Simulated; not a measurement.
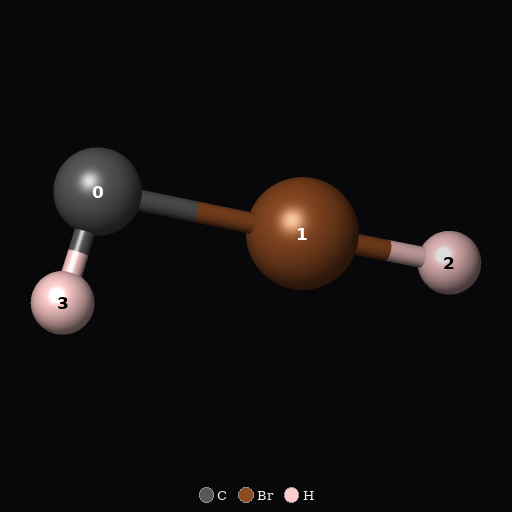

The picture shows the input geometry. Atoms are numbered from 0, in the order of the input.

Input:

```yaml
crystal:
  periodic: [false, false, false]
  atoms:
    - {symbol: C, position_ang: [-0.455512, -0.316121, -0.062478]}
    - {symbol: Br, position_ang: [0.239607, 1.431182, 0.830804]}
    - {symbol: H, position_ang: [0.760532, 2.713437, 1.434594]}
    - {symbol: H, position_ang: [0.321185, -1.004958, 0.325106]}
basis:
  gaussian: {orbitals: def2-SVPD}
total_charge: -1
hamiltonian: {xc: pbe, dispersion: d4}
relax: {f_tol: 0.03, max_steps: 250}
```

Command:

```sh
dft run in.yaml --threads 2 --pin off --events-out ev --progress --plain --max-ram 4352MiB
```

Result (its end):

```
736 factors; their error is unknown
mean field -71090.19516569 eV, -2612.5164856743 hartree, gradient 9.0e-6 eV, S^2 0.000000; 1 other end points of the search recorded, 0 dependent functions left out
the calculation of the forces begins
reference -71090.19521004 eV, -2612.5164873039 hartree; 22, 22 occupied and 55, 55 virtual orbitals, 736 factors
Total energy: -71090.25929587 eV, -2612.5188424149 hartree
Atom 0 at    -0.329408    -0.229578    -0.164745 Å, force     0.014727    -0.002378     0.000144 eV/Å
Atom 1 at    -0.228394     1.195901     1.094973 Å, force    -0.004054     0.004452     0.012073 eV/Å
Atom 2 at     1.050979     2.824897     1.259316 Å, force    -0.002770    -0.010912    -0.008362 eV/Å
Atom 3 at     0.372635    -0.967681     0.338482 Å, force    -0.007903     0.008838    -0.003856 eV/Å
Dipole moment:    -0.290360    -0.213154     0.501893 e Å
```

Run time: the run behind this (4 atoms in its input) took 8.5 s of wall time on 2 threads of Arm Neoverse V2. The host was shared, and the program was a development build.
